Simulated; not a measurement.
Run report: CaSe, Wannier-function calculation

System: CaSe (Fm-3m, 2 atoms in the cell).
Method: maximally localised Wannier functions of r2SCAN bands, plane waves, PAW, no spin polarisation.

The structure was built on a prototype by a generator. The geometry comes from this level: r2SCAN. It belongs to a series of runs on one base structure; here: cation s and anion p, disentangled. Figures and captions count atoms from 1; the log counts them from 0 in places.

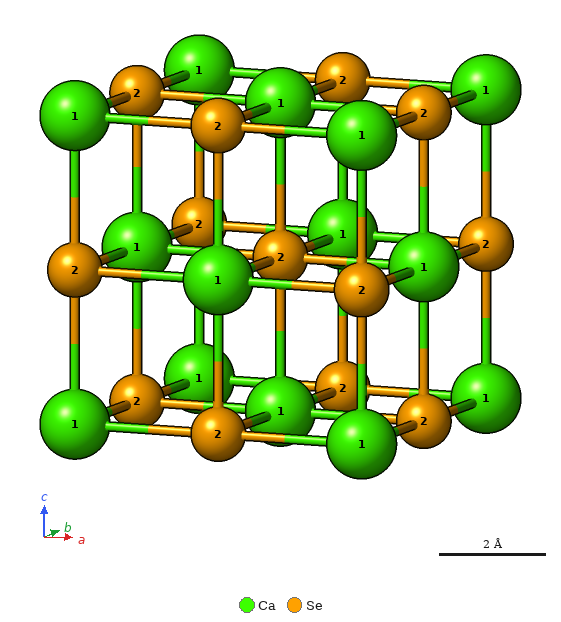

Figure 1. The input geometry (ball-and-stick view of the cell 4 times as large as that of the calculation, set on its symmetry axes, seen slightly off an axis; atoms are numbered from 1 in the order of the input). An atom can appear more than once, as a periodic image. Near neighbours in the periodic cell (some may lie outside the picture): Ca has 6 Se at 2.97 Å; Se has 6 Ca at 2.97 Å.

The input
```yaml
crystal:
  lattice:
    - [0.0, 2.9675351259, 2.9675351259]
    - [2.9675351259, 0.0, 2.9675351259]
    - [2.9675351259, 2.9675351259, 0.0]
  atoms:
    - { symbol: Ca, position: [0.0, 0.0, 0.0] }
    - { symbol: Se, position: [0.5, 0.5, 0.5] }
kpoints:
  mp_grid: { grid: [6, 6, 6] }
  band_path:
    path:
      - [[0.0, 0.0, 0.0], [0.5, 2.31800196213e-34, 0.5], [0.625, 0.25, 0.625]]
      - [[0.375, 0.375, 0.75], [0.0, 0.0, 0.0], [0.5, 0.5, 0.5], [0.5, 0.25, 0.75], [0.5, 2.31800196213e-34, 0.5]]
    npoints: 10
hamiltonian:
  xc: r2scan
scf:
  occupations: { method: fixed }
  n_extra_bands: 6
output:
  forces: false
  stress: false
  eigenvalues: true
  wannier:
    kmesh: [6, 6, 6]
    projections: [{ species: Ca, l: s, shell: 4 }, { species: Se, l: p, shell: 4 }]
    minimise: true
    write_hr: true
    conv_tol: 1.0e-08
    max_iter: 3000
    disentanglement: { window: [-3.3, 21.22], frozen_window: [-0.3, 10.02] }
  write_density: true
  write_potential: true
  elf: true
  volumetric_format: npy
```

File wannier.win
```
! dft wannier90 interface
! projections by site (counted from 0) and shell: 0 4S, 1 4P
! states of the run's bands (counted from 1): 1-25
num_bands = 25
num_wann  = 4
num_iter  = 2000
conv_tol = 1e-8
conv_window = 5
dis_win_min = -3.3
dis_win_max = 21.22
dis_froz_min = -0.3
dis_froz_max = 10.02
dis_num_iter = 10000
guiding_centres = true
write_hr = true

begin unit_cell_cart
Ang
                      0.0             2.9675351259             2.9675351259
             2.9675351259                      0.0             2.9675351259
             2.9675351259             2.9675351259                      0.0
end unit_cell_cart

begin atoms_frac
Ca                       0.0                      0.0                      0.0
Se                       0.5                      0.5                      0.5
end atoms_frac

mp_grid = 6 6 6
```

Run on 4 threads of Arm Neoverse V2, 24 GiB of memory available, shared host.

Run as:
```bash
dft run input.yaml --threads 4 --pin off --max-ram 3686MiB --backend cpu --events-out ev --progress --plain --runs-dir out
```

Log
```
scf.n_extra_bands = 6 over 13 filled bands (N_el = 26.0): the run solves 19 bands
Engine: dft, aarch64-unknown-linux-gnu
Pseudopotentials: kind: paw
Pseudopotential: Ca, paw, valence charge 10, recommended cutoff 500 eV (meta_gga), Ca.paw
Pseudopotential: Se, paw, valence charge 16, recommended cutoff 500 eV (meta_gga), Se.paw
Functional definition: r2SCAN
  parameter k0 = 0.174
  parameter k1 = 0.065
  parameter a1 = 4.9479
  exchange = r2scan_x(k0 = k0, k1 = k1, a1 = a1)
  correlation = r2scan_c
Crystal: 2 atoms, lattice volume = 52.266 Å³
Basis set: ecut = 500 eV, 1363 PW (Γ), exchange–correlation on 128×128×128 points (64 copies of the dense FFT grid, shifted against one another)
Bands: 19, of which v1, the nominal top of the filled ones, is band 13 counted from 1 (12 counted from 0)
Symmetry: 48 space group operations
Space group: Fm-3m (ITA 225), of the structure as read, at distance tolerance 3.7e-5 Å
k-points: 16 of 216
Non-local potential: Ca, projectors of the file, l = 0: 3, l = 1: 2, l = 2: 2
Non-local potential: Se, projectors of the file, l = 0: 2, l = 1: 2, l = 2: 3, l = 3: 1
PAW form: soft (Blöchl's): semilocal exchange-correlation on the pseudo side does not see the compensation charge
PAW frozen core: Ca, regenerated for the run's functional (the file was generated under x = pbe(κ = 0.804, μ = 0.2195149727645171), c = pbe(β = 0.06672455060314922))
PAW frozen core: Se, regenerated for the run's functional (the file was generated under x = pbe(κ = 0.804, μ = 0.2195149727645171), c = pbe(β = 0.06672455060314922))
PAW one-centre angular grid: Ca, 302 points (default); XC on 160 Gauss nodes
PAW one-centre angular grid: Se, 590 points (default); XC on 160 Gauss nodes
Initial density: superposition of atomic densities (neutral atoms: chi_scale 0, normalization atom), corrected by the library's trained network
Initial wavefunctions: pseudopotential atomic-orbital guess
Functional: x = r2scan, c = r2scan; τ floored in thin density (d = 2e-4 eV/Å³)
SCF iter   1: F=—  HF=-7304.412822 eV  |F-HF|=—  |Δ(HF+E_count)|=         —  Δρ=5.72e-3  dr2=2.61e-2  dr2_τ=8.97e-3  ethr=1.77e-3  ⟨swp⟩=4.1  Hψ=1421  notcnv=0  defer=31
preconditioner: auto → none  [insulator: Δε(μ)=2.643 eV  Ē_g=10.314 eV  n_scr=14 (ndim 8)  ℏωp=14.5 eV  f_vac=0.001  ε∞_Penn≈3.0]
SCF iter   2: F=—  HF=-7304.448380 eV  |F-HF|=—  |Δ(HF+E_count)|=   3.56e-2  Δρ=1.85e-3  dr2=1.03e-3  dr2_τ=4.31e-4  ethr=1.00e-4  ⟨swp⟩=3.9  Hψ=717  notcnv=0  defer=59
SCF iter   3: F=—  HF=-7304.448426 eV  |F-HF|=—  |Δ(HF+E_count)|=   4.63e-5  Δρ=8.79e-4  dr2=1.93e-4  dr2_τ=1.77e-5  ethr=3.95e-6  ⟨swp⟩=2.0  Hψ=526  notcnv=0  defer=60
SCF iter   4: F=—  HF=-7304.448534 eV  |F-HF|=—  |Δ(HF+E_count)|=   1.08e-4  Δρ=2.65e-4  dr2=1.88e-5  dr2_τ=3.91e-6  ethr=7.40e-7  ⟨swp⟩=3.0  Hψ=440  notcnv=0  defer=59
SCF iter   5: F=—  HF=-7304.448535 eV  |F-HF|=—  |Δ(HF+E_count)|=   1.33e-6  Δρ=3.72e-5  dr2=4.06e-7  dr2_τ=3.62e-8  ethr=7.23e-8  ⟨swp⟩=3.0  Hψ=529  notcnv=0  defer=27
SCF iter   6: F=-7304.448535 eV  HF=-7304.448535 eV  |F-HF|=1.06e-8  |Δ(HF+E_count)|=   4.29e-8  Δρ=4.69e-6  dr2=1.05e-8  dr2_τ=1.01e-9  ethr=3.85e-10  ⟨swp⟩=8.1  Hψ=1542  notcnv=0
SCF 1 converged in 6 iterations: F = -7304.448535 eV  dr2 = 1.05e-8
  greatest PAW one-centre occupation: 1.000 electrons in one spin orbital (limit 2), on the Se atom at site 1 (counted from 0), in its partial waves of l = 2
```

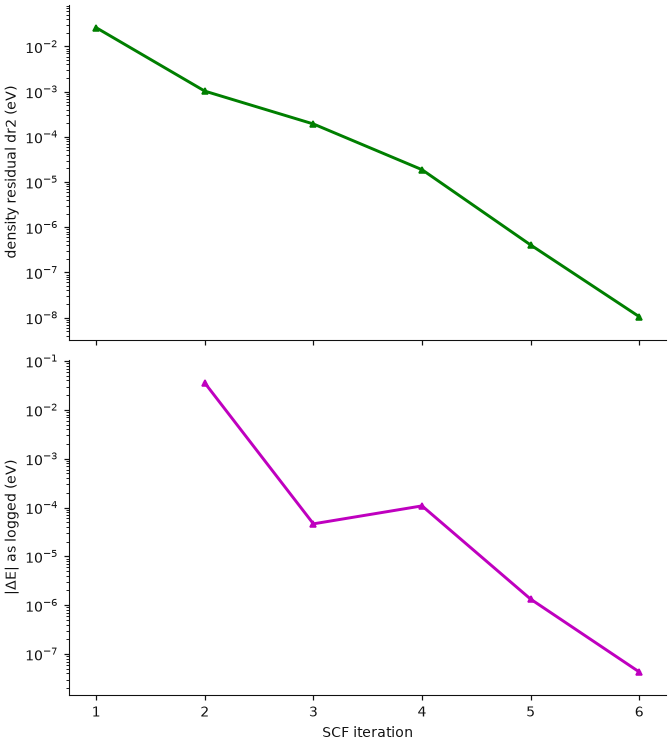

Figure 2. Convergence of the self-consistent field: density residual dr2 and size of the energy change against the SCF iteration. The residual falls at every step.

```
NSCF: frozen V_eff on 62 k-points
NSCF: frozen V_eff on 19 k-points
the Wannier pass solved 19 of the 216 points of its mesh, and has the states at the others by symmetry: states obtained by the crystal's operations at points that were solved too leave a residual of 3.13e-13 eV (read by the count's bands and the next), within 4.17e-6 eV
NSCF: frozen V_eff on 19 k-points
the Wannier pass solved 19 of the 216 points of its mesh, and has the states at the others by symmetry: states obtained by the crystal's operations at points that were solved too leave a residual of 3.46e-13 eV (read by the count's bands and the next), within 4.17e-6 eV
NSCF: frozen V_eff on 19 k-points
the Wannier pass solved 19 of the 216 points of its mesh, and has the states at the others by symmetry: states obtained by the crystal's operations at points that were solved too leave a residual of 4.70e-13 eV (read by the count's bands and the next), within 4.17e-6 eV
SCF converged after 6 iterations
Free energy (F): -7304.448535 eV
Harris-Foulkes:  -7304.448535 eV  (|F-HF|=1.06e-8)
Internal energy: -7304.448535 eV  (E = F + TS)
E sigma→0 (E₀):  -7304.448535 eV
Fermi energy:    6.700152 eV
--- Per-component energies (eV) ---
  E_band       = -534.975855
  E_kinetic    = 398.440948
  E_local      = -3217.100153  (includes V_loc(G=0)·N_el)
  E_nonlocal   = -533.372092
  E_hartree    = 1477.640019
  E_xc         = -236.841267
  E_vxc        = -301.808024  (∫ρ·V_xc dr)
  E_paw        = -2788.173384  (= ΣΔE_a)
  E_vpaw       = 146.806330  (= ΣTr[D̂ρ^β])
  E_aug_tail   = -0.000208  (compensation charges beyond the density's cutoff)
  E_vtau       = 16.779888  (kinetic-family band-sum trace: ∫τ·v_τ [+ j·A + Jᵃ·Aᵃ] dr)
  E_ewald      = -2403.056963
  E_core_change = -1.985436  (= ΣΔE_core)
  E_smearing   = -0.000000  (= −TS)
  E_closure    = 0.000000  (closes the sum)
  Σ components = -7304.448535   (vs F -7304.448535, Δ=0.00e0)
--- Band table (eV; the first three rows and the last of 16) ---
  k-point 0: bands = ["-39.7977", "-39.7977", "-39.7918", "-39.7918", "-39.7918", "-34.6408", "-14.7465", "-14.7465", "-14.7465", "-5.4540", "6.7002", "6.7002", "6.7002", "10.7838", "10.9240", "10.9240", "10.9240", "11.5193", "11.5193"]
  k-point 1: bands = ["-39.7977", "-39.7977", "-39.7917", "-39.7917", "-39.7917", "-34.6392", "-14.7745", "-14.7481", "-14.7481", "-5.2928", "5.5734", "6.3304", "6.3304", "10.9005", "11.2892", "11.2892", "12.1624", "12.2093", "12.2093"]
  k-point 2: bands = ["-39.7978", "-39.7978", "-39.7917", "-39.7917", "-39.7917", "-34.6360", "-14.8294", "-14.7513", "-14.7513", "-4.9440", "4.0726", "5.7658", "5.7658", "11.2143", "12.1353", "12.1353", "13.4209", "13.6837", "13.6837"]
  k-point 15: bands = ["-39.7980", "-39.7977", "-39.7917", "-39.7916", "-39.7915", "-34.6321", "-14.8123", "-14.7892", "-14.7825", "-4.7968", "4.4249", "5.1397", "5.2155", "10.5125", "12.4917", "12.6037", "13.1109", "13.3087", "14.3975"]
Wannier search: line search 1 of at most 3000: gauge-dependent spread (as the search counts it) 0.4012991 Å², largest recent change 5.8e-1 Å² and fall left 1.7e-3 Å² against conv_tol 1.0e-8 Å², 0 stops escaped
WARN: [file] by an estimate from the overlaps, the levels of the selected subspace lie 0.032 eV from the frozen bands on average, midway between mesh points. Up to 0.02 eV counts as a good interpolation. More projections, another frozen window or a finer output.wannier.kmesh can bring them closer
```

File rho_z.tsv
```
# z_ang	rho[e/angstrom^3]
# format = dft-planar-average/11
# lattice	0.000000000	2.967535126	2.967535126
# lattice	2.967535126	0.000000000	2.967535126
# lattice	2.967535126	2.967535126	0.000000000
# sites	2
# site	20	0.000000000	0.000000000	0.000000000
# site	34	2.967535126	2.967535126	2.967535126
0.000000	5.637305e-1
0.131148	5.495101e-1
0.262296	5.083738e-1
0.393443	4.458699e-1
0.524591	3.727357e-1
0.655739	3.028053e-1
0.786887	2.485065e-1
0.918034	2.166893e-1
1.049182	2.075784e-1
1.180330	2.205157e-1
1.311478	2.602454e-1
1.442625	3.389820e-1
1.573773	4.774235e-1
1.704921	6.930519e-1
1.836069	9.661863e-1
1.967216	1.212234e0
2.098364	1.313486e0
2.229512	1.212234e0
2.360660	9.661863e-1
2.491808	6.930519e-1
2.622955	4.774235e-1
2.754103	3.389820e-1
2.885251	2.602454e-1
3.016399	2.205157e-1
3.147546	2.075784e-1
3.278694	2.166893e-1
3.409842	2.485065e-1
3.540990	3.028053e-1
3.672137	3.727357e-1
3.803285	4.458699e-1
3.934433	5.083738e-1
4.065581	5.495101e-1
```

File wannier.spreads.toml
```
omega_i_ang2 = 11.541469252334679
omega_d_ang2 = 0.015613627705901812
omega_od_ang2 = 0.3356634819694238
omega_total_ang2 = 11.892746362010005
least_projectability = -7.207233941597391e-17
b_vectors_match_mmn = true
n_iter = 22
converged = true
rejected_fitted_steps = 0
dis_converged = true
dis_n_iter = 45
dis_n_moved = 1
dis_level_miss = 0.031596073072759856

[[wannier]]
r = [3.0134273998281493, 2.9216425519039846, 3.0577146915251405]
spread = 2.386349307162998

[[wannier]]
r = [3.0134271549458136, 3.057714894486774, 2.9216430633654125]
spread = 2.386349340215112

[[wannier]]
r = [2.8773551315246277, 2.9216436417716425, 2.9216433525025027]
spread = 2.386349389087041

[[wannier]]
r = [-1.4836710527111159, -1.4838640722427063, -1.4838640709777395]
spread = 4.733698325545008

[[curvature_check]]
after_line_search = 8
omega_tilde_before_ang2 = 0.39912505646542545
krylov_steps = 44
lowest_ritz_value_ang2 = -0.10771515767663696
residual_ang2 = 6.962497660498587e-19
settled = true
first_negative_step = 2
curvature_along_ang2 = -0.10755174940668419
angle_rad = 1.2690958719527108
omega_tilde_after_ang2 = 0.35521016820108997
outcome = "escaped"

[[curvature_check]]
after_line_search = 22
omega_tilde_before_ang2 = 0.3512771096753256
krylov_steps = 21
lowest_ritz_value_ang2 = 0.0238992871242892
residual_ang2 = 5.843468956071148e-11
settled = true
outcome = "no-negative-curvature"
```

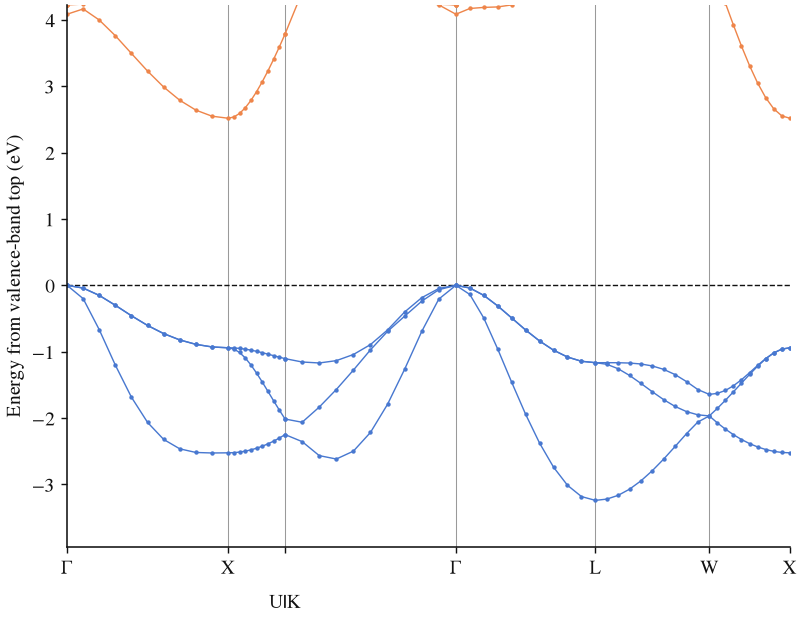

Figure 3. Band structure along Γ–X–U|K–Γ–L–W–X, with energies from the valence-band top. There is a gap of 2.52 eV on this path, indirect, from Γ to X.

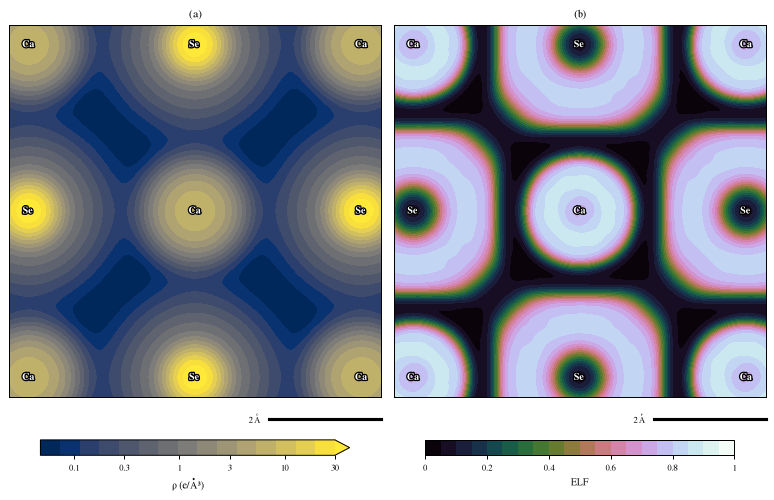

Figure 4. (a) valence electron density; (b) ELF on the (001) plane of the conventional cell. Ca–Se (2.97 Å): the density is about 0.19 e/Å³ at the midpoint, with its minimum of 0.16 e/Å³ about 1.3 Å from Ca; the ELF is about 0.40 at the midpoint (a largely ionic contact). Away from the nuclei the density in this plane falls to 0.05 e/Å³ at its lowest. The strong features right at Ca lie inside the PAW spheres (semicore, d or f shells) and say nothing about bonding. The fields are those of the smooth PAW valence density.

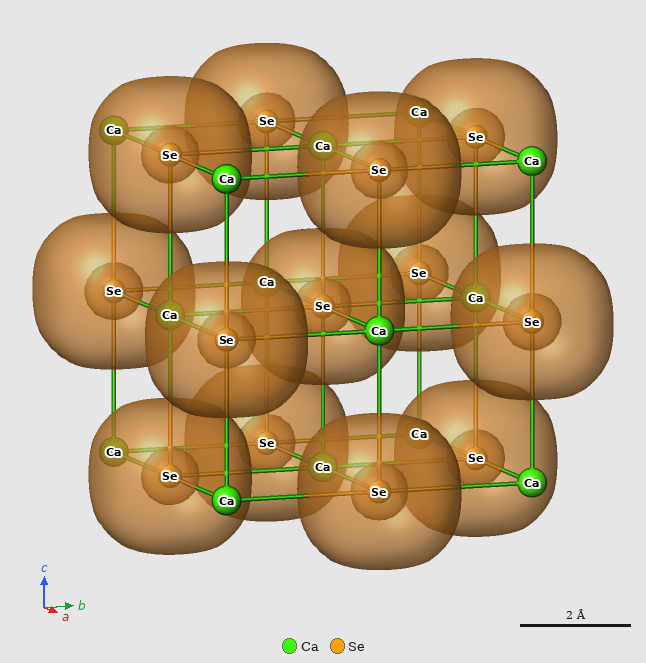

Figure 5. Isosurface of the ELF at 0.6 (orange), seen slightly off an axis. Core shells and regions of very low density are left out. Sticks mark near contacts. The outline is the cell set on symmetry axes. Along the contacts the grid gives the following. Ca–Se (2.97 Å): the ELF is about 0.40 at the midpoint, which marks a largely ionic contact.

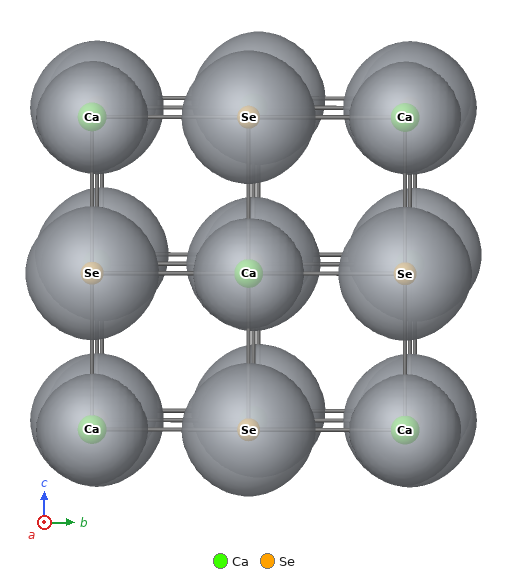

Figure 6. Isosurface of the valence pseudo-density at 0.3 e/Å³ (grey), seen at an oblique angle. Sticks mark near contacts. The outline is the cell set on symmetry axes. At this value the density breaks into separate islands; it holds about 85 % of the electrons treated as valence (semicore included). It is pinched off along the Ca–Se (2.97 Å) contacts. On the grid the lowest density along these lines, outside the cores, is 0.16 e/Å³ (Ca–Se, 2.97 Å).

Key numbers

| quantity | value |
| --- | --- |
| outcome | converged |
| space group (tolerance 0.01 Å) | Fm-3m (225) |
| electrons treated | 26 |
| free energy | −7304.4485 eV |
| total spread of the Wannier functions | 11.893 Å² |
| Fermi energy | 6.700 eV |
| gap on the k-point mesh | 2.52 eV |
| wall time | 4.5 s (CPU time 15 s) |
| peak memory | 0.51 GiB |
